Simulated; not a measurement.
Molecular dynamics, with input and output: SnH$_{6}$SO$_{3}$ (part 1 of 3)

- system: SnH$_{6}$SO$_{3}$
- method: RKS BLYP-D4/def2-SVP

It belongs to a series of runs on one base structure; here: dynamics from the highest image of the converged band. Figures and captions count atoms from 1; the log counts them from 0 in places.

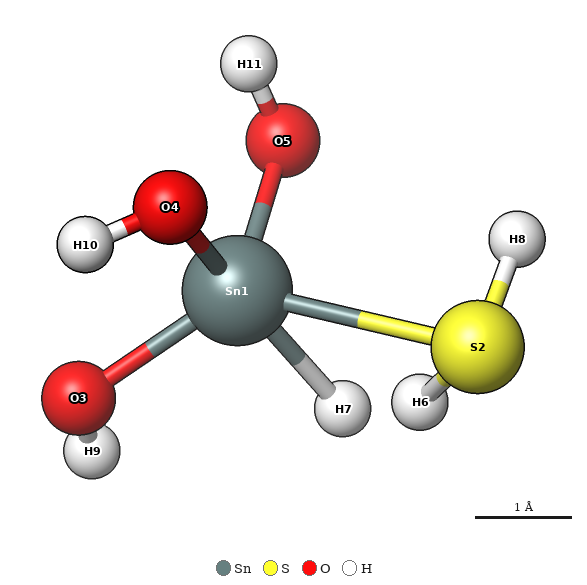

**Figure 1.** The starting structure (ball-and-stick view, seen at a tilt; atoms are numbered from 1 in the order of the input). Sticks mark near contacts. Bond lengths as drawn: H–O 0.98 Å, H–S 1.37 to 1.65 Å, H–Sn 2.02 Å, O–Sn 2.02 to 2.03 Å and S–Sn 2.75 Å.

The input
```yaml
crystal:
  periodic: [false, false, false]
  atoms:
    - { symbol: Sn, position_ang: [-0.217698, -0.194283, -0.141004] }
    - { symbol: S, position_ang: [1.485934, 0.513518, 1.904953] }
    - { symbol: O, position_ang: [-0.464541, -1.900627, -1.205447] }
    - { symbol: O, position_ang: [-1.85256, -0.465094, 1.015368] }
    - { symbol: O, position_ang: [-0.509005, 1.625284, -0.961266] }
    - { symbol: H, position_ang: [1.970754, 0.16938, 0.364191] }
    - { symbol: H, position_ang: [1.736774, -0.125732, -0.653555] }
    - { symbol: H, position_ang: [1.255379, 1.802547, 1.515257] }
    - { symbol: H, position_ang: [0.27145, -1.986256, -1.847215] }
    - { symbol: H, position_ang: [-2.246985, -1.32333, 0.747322] }
    - { symbol: H, position_ang: [-1.4296, 1.884593, -0.738503] }
basis:
  gaussian: { orbitals: def2-SVP }
hamiltonian:
  xc: blyp
  dispersion: d4
md:
  timestep: 0.5
  n_steps: 200
  ensemble: nve
  temperature: 100.0
  initial_velocities: maxwell_boltzmann
  seed: 3930
```

Launch command:
```bash
dft run input.yaml --threads 2 --pin off --max-ram 3072MiB --backend cpu --events-out ev --progress --plain --runs-dir out
```

Output
```
Engine: dft, x86_64-unknown-linux-gnu
Functional definition: BLYP
  parameter beta = 0.0042
  parameter a = 0.04918
  parameter b = 0.132
  parameter c = 0.2533
  parameter d = 0.349
  exchange = b88_x(beta = beta)
  correlation = lyp_c(a = a, b = b, c = c, d = d)
1273 factors; their error is unknown
mean field evaluation 1: about -22874.6860 eV, gradient 1.0e2 eV
mean field evaluation 2: about -22643.3914 eV, gradient 2.8e2 eV
mean field evaluation 4: about -22890.0672 eV, gradient 3.4e1 eV
mean field evaluation 8: about -22893.8490 eV, gradient 1.2e0 eV
mean field evaluation 16: about -22893.8119 eV, gradient 1.1e-3 eV
mean field -22893.81188298 eV, -841.3320687165 hartree, gradient 6.0e-5 eV, S^2 0.000000; 0 other end points of the search recorded, 0 dependent functions left out
the calculation of the forces begins
reference -22893.81224347 eV, -841.3320819643 hartree; 34, 34 occupied and 82, 82 virtual orbitals, 1273 factors
md step     0: t =     0.00 fs  T =   100.0 K  F+E_penalty+E_count = -22894.34491765 eV  E_kin = 0.116334 eV  conserved = -22894.22858365 eV  (31 SCF iters)
these checks for a lower state are left out or cut short: starts, cluster_reference, orbital_swaps, neighbouring_geometries, increment
1273 factors; their error is unknown
mean field -22893.80972373 eV, -841.3319893654 hartree, gradient 8.8e-6 eV, S^2 0.000000; 0 other end points of the search recorded, 0 dependent functions left out
the calculation of the forces begins
reference -22893.81008359 eV, -841.3320025903 hartree; 34, 34 occupied and 82, 82 virtual orbitals, 1273 factors
md step     1: t =     0.50 fs  T =    98.1 K  F+E_penalty+E_count = -22894.34267669 eV  E_kin = 0.114122 eV  conserved = -22894.22855480 eV  (34 SCF iters, 3 dispersion substeps)
[... from here on the SCF iterations and repeated set-up lines of each step are left out, up to the last step ...]
md step     2: t =     1.00 fs  T =    92.7 K  F+E_penalty+E_count = -22894.33629040 eV  E_kin = 0.107831 eV  conserved = -22894.22845898 eV  (34 SCF iters, 3 dispersion substeps)
md step     3: t =     1.50 fs  T =    85.0 K  F+E_penalty+E_count = -22894.32727335 eV  E_kin = 0.098941 eV  conserved = -22894.22833210 eV  (33 SCF iters, 3 dispersion substeps)
md step     4: t =     2.00 fs  T =    76.8 K  F+E_penalty+E_count = -22894.31761181 eV  E_kin = 0.089386 eV  conserved = -22894.22822538 eV  (33 SCF iters, 3 dispersion substeps)
md step     5: t =     2.50 fs  T =    69.5 K  F+E_penalty+E_count = -22894.30897617 eV  E_kin = 0.080797 eV  conserved = -22894.22817907 eV  (33 SCF iters, 3 dispersion substeps)
md step     6: t =     3.00 fs  T =    63.5 K  F+E_penalty+E_count = -22894.30210662 eV  E_kin = 0.073906 eV  conserved = -22894.22820052 eV  (33 SCF iters, 3 dispersion substeps)
md step     7: t =     3.50 fs  T =    58.8 K  F+E_penalty+E_count = -22894.29669875 eV  E_kin = 0.068437 eV  conserved = -22894.22826174 eV  (33 SCF iters, 3 dispersion substeps)
md step     8: t =     4.00 fs  T =    54.6 K  F+E_penalty+E_count = -22894.29181861 eV  E_kin = 0.063498 eV  conserved = -22894.22832018 eV  (33 SCF iters, 3 dispersion substeps)
md step     9: t =     4.50 fs  T =    50.0 K  F+E_penalty+E_count = -22894.28655908 eV  E_kin = 0.058217 eV  conserved = -22894.22834166 eV  (33 SCF iters, 3 dispersion substeps)
md step    10: t =     5.00 fs  T =    44.9 K  F+E_penalty+E_count = -22894.28057055 eV  E_kin = 0.052255 eV  conserved = -22894.22831579 eV  (33 SCF iters, 3 dispersion substeps)
md step    11: t =     5.50 fs  T =    39.5 K  F+E_penalty+E_count = -22894.27423358 eV  E_kin = 0.045978 eV  conserved = -22894.22825532 eV  (32 SCF iters, 3 dispersion substeps)
md step    12: t =     6.00 fs  T =    34.6 K  F+E_penalty+E_count = -22894.26847128 eV  E_kin = 0.040285 eV  conserved = -22894.22818605 eV  (33 SCF iters, 3 dispersion substeps)
md step    13: t =     6.50 fs  T =    31.1 K  F+E_penalty+E_count = -22894.26435023 eV  E_kin = 0.036215 eV  conserved = -22894.22813475 eV  (32 SCF iters, 3 dispersion substeps)
md step    14: t =     7.00 fs  T =    29.7 K  F+E_penalty+E_count = -22894.26265854 eV  E_kin = 0.034538 eV  conserved = -22894.22812017 eV  (32 SCF iters, 3 dispersion substeps)
md step    15: t =     7.50 fs  T =    30.5 K  F+E_penalty+E_count = -22894.26361106 eV  E_kin = 0.035464 eV  conserved = -22894.22814736 eV  (33 SCF iters, 3 dispersion substeps)
md step    16: t =     8.00 fs  T =    33.2 K  F+E_penalty+E_count = -22894.26677137 eV  E_kin = 0.038565 eV  conserved = -22894.22820599 eV  (33 SCF iters, 3 dispersion substeps)
md step    17: t =     8.50 fs  T =    36.9 K  F+E_penalty+E_count = -22894.27121494 eV  E_kin = 0.042941 eV  conserved = -22894.22827361 eV  (32 SCF iters, 3 dispersion substeps)
md step    18: t =     9.00 fs  T =    40.9 K  F+E_penalty+E_count = -22894.27588705 eV  E_kin = 0.047565 eV  conserved = -22894.22832222 eV  (33 SCF iters, 3 dispersion substeps)
md step    19: t =     9.50 fs  T =    44.4 K  F+E_penalty+E_count = -22894.28003819 eV  E_kin = 0.051708 eV  conserved = -22894.22833011 eV  (34 SCF iters, 3 dispersion substeps)
md step    20: t =    10.00 fs  T =    47.5 K  F+E_penalty+E_count = -22894.28355253 eV  E_kin = 0.055258 eV  conserved = -22894.22829478 eV  (34 SCF iters, 3 dispersion substeps)
md step    21: t =    10.50 fs  T =    50.5 K  F+E_penalty+E_count = -22894.28697789 eV  E_kin = 0.058740 eV  conserved = -22894.22823799 eV  (34 SCF iters, 3 dispersion substeps)
md step    22: t =    11.00 fs  T =    54.1 K  F+E_penalty+E_count = -22894.29117854 eV  E_kin = 0.062980 eV  conserved = -22894.22819848 eV  (33 SCF iters, 3 dispersion substeps)
md step    23: t =    11.50 fs  T =    58.9 K  F+E_penalty+E_count = -22894.29674086 eV  E_kin = 0.068531 eV  conserved = -22894.22820987 eV  (34 SCF iters, 3 dispersion substeps)
md step    24: t =    12.00 fs  T =    64.6 K  F+E_penalty+E_count = -22894.30346592 eV  E_kin = 0.075188 eV  conserved = -22894.22827822 eV  (34 SCF iters, 3 dispersion substeps)
md step    25: t =    12.50 fs  T =    70.4 K  F+E_penalty+E_count = -22894.31028588 eV  E_kin = 0.081912 eV  conserved = -22894.22837434 eV  (34 SCF iters, 3 dispersion substeps)
md step    26: t =    13.00 fs  T =    75.0 K  F+E_penalty+E_count = -22894.31570320 eV  E_kin = 0.087252 eV  conserved = -22894.22845101 eV  (34 SCF iters, 3 dispersion substeps)
md step    27: t =    13.50 fs  T =    77.4 K  F+E_penalty+E_count = -22894.31851500 eV  E_kin = 0.090047 eV  conserved = -22894.22846841 eV  (34 SCF iters, 3 dispersion substeps)
md step    28: t =    14.00 fs  T =    77.4 K  F+E_penalty+E_count = -22894.31843260 eV  E_kin = 0.090020 eV  conserved = -22894.22841278 eV  (34 SCF iters, 3 dispersion substeps)
md step    29: t =    14.50 fs  T =    75.6 K  F+E_penalty+E_count = -22894.31630286 eV  E_kin = 0.088003 eV  conserved = -22894.22829966 eV  (34 SCF iters, 3 dispersion substeps)
md step    30: t =    15.00 fs  T =    73.7 K  F+E_penalty+E_count = -22894.31387654 eV  E_kin = 0.085712 eV  conserved = -22894.22816413 eV  (34 SCF iters, 3 dispersion substeps)
md step    31: t =    15.50 fs  T =    73.3 K  F+E_penalty+E_count = -22894.31327057 eV  E_kin = 0.085226 eV  conserved = -22894.22804464 eV  (33 SCF iters, 3 dispersion substeps)
md step    32: t =    16.00 fs  T =    76.0 K  F+E_penalty+E_count = -22894.31636003 eV  E_kin = 0.088389 eV  conserved = -22894.22797146 eV  (33 SCF iters, 3 dispersion substeps)
md step    33: t =    16.50 fs  T =    82.8 K  F+E_penalty+E_count = -22894.32430393 eV  E_kin = 0.096346 eV  conserved = -22894.22795804 eV  (32 SCF iters, 3 dispersion substeps)
md step    34: t =    17.00 fs  T =    94.0 K  F+E_penalty+E_count = -22894.33734035 eV  E_kin = 0.109343 eV  conserved = -22894.22799751 eV  (33 SCF iters, 3 dispersion substeps)
md step    35: t =    17.50 fs  T =   109.0 K  F+E_penalty+E_count = -22894.35489588 eV  E_kin = 0.126828 eV  conserved = -22894.22806756 eV  (32 SCF iters, 3 dispersion substeps)
md step    36: t =    18.00 fs  T =   127.1 K  F+E_penalty+E_count = -22894.37595023 eV  E_kin = 0.147812 eV  conserved = -22894.22813862 eV  (33 SCF iters, 3 dispersion substeps)
md step    37: t =    18.50 fs  T =   147.3 K  F+E_penalty+E_count = -22894.39951105 eV  E_kin = 0.171323 eV  conserved = -22894.22818850 eV  (33 SCF iters, 3 dispersion substeps)
md step    38: t =    19.00 fs  T =   169.1 K  F+E_penalty+E_count = -22894.42497262 eV  E_kin = 0.196754 eV  conserved = -22894.22821845 eV  (32 SCF iters, 3 dispersion substeps)
md step    39: t =    19.50 fs  T =   192.4 K  F+E_penalty+E_count = -22894.45211736 eV  E_kin = 0.223857 eV  conserved = -22894.22826074 eV  (32 SCF iters, 3 dispersion substeps)
md step    40: t =    20.00 fs  T =   216.8 K  F+E_penalty+E_count = -22894.48063816 eV  E_kin = 0.252265 eV  conserved = -22894.22837295 eV  (32 SCF iters, 3 dispersion substeps)
md step    41: t =    20.50 fs  T =   241.3 K  F+E_penalty+E_count = -22894.50930694 eV  E_kin = 0.280702 eV  conserved = -22894.22860478 eV  (31 SCF iters, 3 dispersion substeps)
md step    42: t =    21.00 fs  T =   263.3 K  F+E_penalty+E_count = -22894.53526300 eV  E_kin = 0.306306 eV  conserved = -22894.22895690 eV  (31 SCF iters, 3 dispersion substeps)
md step    43: t =    21.50 fs  T =   279.1 K  F+E_penalty+E_count = -22894.55405821 eV  E_kin = 0.324713 eV  conserved = -22894.22934510 eV  (31 SCF iters, 3 dispersion substeps)
md step    44: t =    22.00 fs  T =   284.8 K  F+E_penalty+E_count = -22894.56094575 eV  E_kin = 0.331341 eV  conserved = -22894.22960437 eV  (31 SCF iters, 3 dispersion substeps)
md step    45: t =    22.50 fs  T =   278.3 K  F+E_penalty+E_count = -22894.55331745 eV  E_kin = 0.323770 eV  conserved = -22894.22954719 eV  (32 SCF iters, 3 dispersion substeps)
md step    46: t =    23.00 fs  T =   261.6 K  F+E_penalty+E_count = -22894.53336230 eV  E_kin = 0.304283 eV  conserved = -22894.22907884 eV  (32 SCF iters, 3 dispersion substeps)
md step    47: t =    23.50 fs  T =   241.5 K  F+E_penalty+E_count = -22894.50924122 eV  E_kin = 0.280923 eV  conserved = -22894.22831836 eV  (32 SCF iters, 3 dispersion substeps)
md step    48: t =    24.00 fs  T =   228.2 K  F+E_penalty+E_count = -22894.49309446 eV  E_kin = 0.265479 eV  conserved = -22894.22761511 eV  (31 SCF iters, 3 dispersion substeps)
md step    49: t =    24.50 fs  T =   230.7 K  F+E_penalty+E_count = -22894.49579196 eV  E_kin = 0.268418 eV  conserved = -22894.22737372 eV  (32 SCF iters, 3 dispersion substeps)
md step    50: t =    25.00 fs  T =   252.1 K  F+E_penalty+E_count = -22894.52104967 eV  E_kin = 0.293280 eV  conserved = -22894.22776936 eV  (31 SCF iters, 3 dispersion substeps)
md step    51: t =    25.50 fs  T =   287.4 K  F+E_penalty+E_count = -22894.56292563 eV  E_kin = 0.334314 eV  conserved = -22894.22861184 eV  (31 SCF iters, 3 dispersion substeps)
md step    52: t =    26.00 fs  T =   325.9 K  F+E_penalty+E_count = -22894.60859253 eV  E_kin = 0.379099 eV  conserved = -22894.22949385 eV  (32 SCF iters, 3 dispersion substeps)
md step    53: t =    26.50 fs  T =   356.1 K  F+E_penalty+E_count = -22894.64433108 eV  E_kin = 0.414267 eV  conserved = -22894.23006425 eV  (32 SCF iters, 3 dispersion substeps)
md step    54: t =    27.00 fs  T =   370.2 K  F+E_penalty+E_count = -22894.66086536 eV  E_kin = 0.430680 eV  conserved = -22894.23018490 eV  (31 SCF iters, 3 dispersion substeps)
md step    55: t =    27.50 fs  T =   366.0 K  F+E_penalty+E_count = -22894.65567076 eV  E_kin = 0.425760 eV  conserved = -22894.22991107 eV  (30 SCF iters, 3 dispersion substeps)
md step    56: t =    28.00 fs  T =   346.4 K  F+E_penalty+E_count = -22894.63236868 eV  E_kin = 0.402976 eV  conserved = -22894.22939314 eV  (31 SCF iters, 3 dispersion substeps)
md step    57: t =    28.50 fs  T =   317.8 K  F+E_penalty+E_count = -22894.59854984 eV  E_kin = 0.369752 eV  conserved = -22894.22879751 eV  (31 SCF iters, 3 dispersion substeps)
md step    58: t =    29.00 fs  T =   287.9 K  F+E_penalty+E_count = -22894.56322549 eV  E_kin = 0.334959 eV  conserved = -22894.22826648 eV  (31 SCF iters, 3 dispersion substeps)
md step    59: t =    29.50 fs  T =   263.6 K  F+E_penalty+E_count = -22894.53457553 eV  E_kin = 0.306677 eV  conserved = -22894.22789900 eV  (32 SCF iters, 3 dispersion substeps)
md step    60: t =    30.00 fs  T =   249.8 K  F+E_penalty+E_count = -22894.51834652 eV  E_kin = 0.290610 eV  conserved = -22894.22773686 eV  (32 SCF iters, 3 dispersion substeps)
md step    61: t =    30.50 fs  T =   248.7 K  F+E_penalty+E_count = -22894.51713450 eV  E_kin = 0.289372 eV  conserved = -22894.22776284 eV  (30 SCF iters, 3 dispersion substeps)
md step    62: t =    31.00 fs  T =   260.2 K  F+E_penalty+E_count = -22894.53060163 eV  E_kin = 0.302687 eV  conserved = -22894.22791454 eV  (32 SCF iters, 3 dispersion substeps)
md step    63: t =    31.50 fs  T =   282.2 K  F+E_penalty+E_count = -22894.55638458 eV  E_kin = 0.328264 eV  conserved = -22894.22812024 eV  (32 SCF iters, 3 dispersion substeps)
md step    64: t =    32.00 fs  T =   311.9 K  F+E_penalty+E_count = -22894.59118395 eV  E_kin = 0.362853 eV  conserved = -22894.22833093 eV  (32 SCF iters, 3 dispersion substeps)
md step    65: t =    32.50 fs  T =   346.4 K  F+E_penalty+E_count = -22894.63153822 eV  E_kin = 0.403003 eV  conserved = -22894.22853540 eV  (32 SCF iters, 3 dispersion substeps)
md step    66: t =    33.00 fs  T =   382.8 K  F+E_penalty+E_count = -22894.67403879 eV  E_kin = 0.445284 eV  conserved = -22894.22875468 eV  (31 SCF iters, 3 dispersion substeps)
md step    67: t =    33.50 fs  T =   417.8 K  F+E_penalty+E_count = -22894.71507223 eV  E_kin = 0.486053 eV  conserved = -22894.22901893 eV  (31 SCF iters, 3 dispersion substeps)
md step    68: t =    34.00 fs  T =   447.9 K  F+E_penalty+E_count = -22894.75042737 eV  E_kin = 0.521089 eV  conserved = -22894.22933822 eV  (32 SCF iters, 3 dispersion substeps)
md step    69: t =    34.50 fs  T =   468.9 K  F+E_penalty+E_count = -22894.77520854 eV  E_kin = 0.545532 eV  conserved = -22894.22967624 eV  (31 SCF iters, 3 dispersion substeps)
md step    70: t =    35.00 fs  T =   476.7 K  F+E_penalty+E_count = -22894.78445878 eV  E_kin = 0.554526 eV  conserved = -22894.22993326 eV  (31 SCF iters, 3 dispersion substeps)
md step    71: t =    35.50 fs  T =   468.3 K  F+E_penalty+E_count = -22894.77470549 eV  E_kin = 0.544746 eV  conserved = -22894.22995947 eV  (31 SCF iters, 3 dispersion substeps)
md step    72: t =    36.00 fs  T =   444.0 K  F+E_penalty+E_count = -22894.74617817 eV  E_kin = 0.516560 eV  conserved = -22894.22961821 eV  (32 SCF iters, 3 dispersion substeps)
md step    73: t =    36.50 fs  T =   409.0 K  F+E_penalty+E_count = -22894.70471210 eV  E_kin = 0.475814 eV  conserved = -22894.22889762 eV  (30 SCF iters, 3 dispersion substeps)
md step    74: t =    37.00 fs  T =   372.8 K  F+E_penalty+E_count = -22894.66171141 eV  E_kin = 0.433707 eV  conserved = -22894.22800401 eV  (31 SCF iters, 3 dispersion substeps)
md step    75: t =    37.50 fs  T =   346.9 K  F+E_penalty+E_count = -22894.63091536 eV  E_kin = 0.403594 eV  conserved = -22894.22732093 eV  (30 SCF iters, 3 dispersion substeps)
md step    76: t =    38.00 fs  T =   340.0 K  F+E_penalty+E_count = -22894.62269822 eV  E_kin = 0.395509 eV  conserved = -22894.22718946 eV  (30 SCF iters, 3 dispersion substeps)
md step    77: t =    38.50 fs  T =   353.7 K  F+E_penalty+E_count = -22894.63909462 eV  E_kin = 0.411432 eV  conserved = -22894.22766273 eV  (30 SCF iters, 3 dispersion substeps)
md step    78: t =    39.00 fs  T =   382.1 K  F+E_penalty+E_count = -22894.67298686 eV  E_kin = 0.444513 eV  conserved = -22894.22847383 eV  (31 SCF iters, 3 dispersion substeps)
md step    79: t =    39.50 fs  T =   414.9 K  F+E_penalty+E_count = -22894.71194003 eV  E_kin = 0.482701 eV  conserved = -22894.22923951 eV  (30 SCF iters, 3 dispersion substeps)
md step    80: t =    40.00 fs  T =   442.0 K  F+E_penalty+E_count = -22894.74386711 eV  E_kin = 0.514176 eV  conserved = -22894.22969081 eV  (33 SCF iters, 3 dispersion substeps)
md step    81: t =    40.50 fs  T =   456.8 K  F+E_penalty+E_count = -22894.76119840 eV  E_kin = 0.531441 eV  conserved = -22894.22975740 eV  (32 SCF iters, 3 dispersion substeps)
md step    82: t =    41.00 fs  T =   457.9 K  F+E_penalty+E_count = -22894.76217993 eV  E_kin = 0.532661 eV  conserved = -22894.22951887 eV  (32 SCF iters, 3 dispersion substeps)
md step    83: t =    41.50 fs  T =   447.6 K  F+E_penalty+E_count = -22894.74987741 eV  E_kin = 0.520764 eV  conserved = -22894.22911369 eV  (32 SCF iters, 3 dispersion substeps)
md step    84: t =    42.00 fs  T =   431.1 K  F+E_penalty+E_count = -22894.73015549 eV  E_kin = 0.501481 eV  conserved = -22894.22867489 eV  (32 SCF iters, 3 dispersion substeps)
md step    85: t =    42.50 fs  T =   413.7 K  F+E_penalty+E_count = -22894.70962722 eV  E_kin = 0.481326 eV  conserved = -22894.22830114 eV  (30 SCF iters, 3 dispersion substeps)
```

The BLYP-D4/def2-SVP dynamics run behind this (11 atoms in its input) took 3.3 min of wall time on 2 threads of AMD EPYC 9R45 (Zen 5), with a peak memory of 0.19 GiB. The host was shared with other jobs. The program was a development build.
